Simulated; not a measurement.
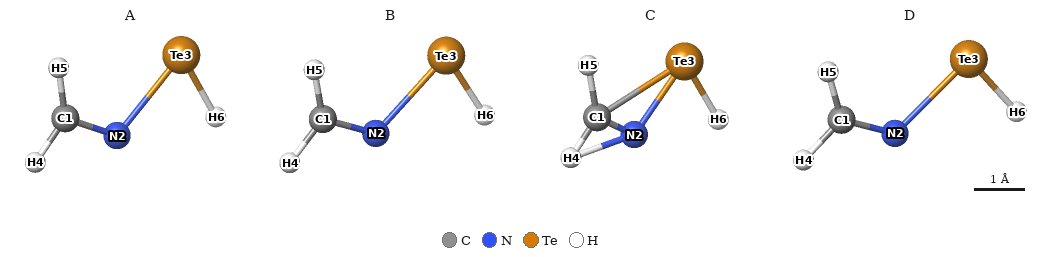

4 geometries from one relaxation of CH3NTe, in shuffled order. Style: ball-and-stick. Shown at a tilt.

Theory: RKS PBE-D4/def2-SVP. (force threshold 0.03 eV/Å; at most 250 steps)

> Order the frames from highest to lowest energy.

C, A, B, D. They are steps 0, 2, 3, 11, at +300.7 kcal/mol, +19.9 kcal/mol, +5.76 kcal/mol relative to the last. The largest move after the best rigid fit is that of H6, 0.85 Å. By element the largest moves are H 0.85 Å, Te 0.54 Å, C 0.35 Å, N 0.03 Å. Some distances before and after: Te3–H5 2.144 → 3.121 Å, C1–Te3 2.124 → 2.939 Å, N2–H4 1.428 → 2.038 Å, N2–Te3 1.776 → 2.106 Å. Bonds break: C1–Te3 (2.12 → 2.94 Å). Bond angles that change, for instance: N2–Te3–H6 67.4° → 89.9°, C1–N2–Te3 97.1° → 118.5°, N2–C1–H4 95.4° → 116.7°. After 9 accepted moves (11 points after the start) the energy has fallen by 300.7 kcal/mol. Largest force component: 48 eV/Å at the start, 0.026 eV/Å at the end. The line search rejected the trial steps at points 5, 8 of the run, counted from 0. Cost: 11 s on 2 threads of Arm Neoverse V2 (shared host).
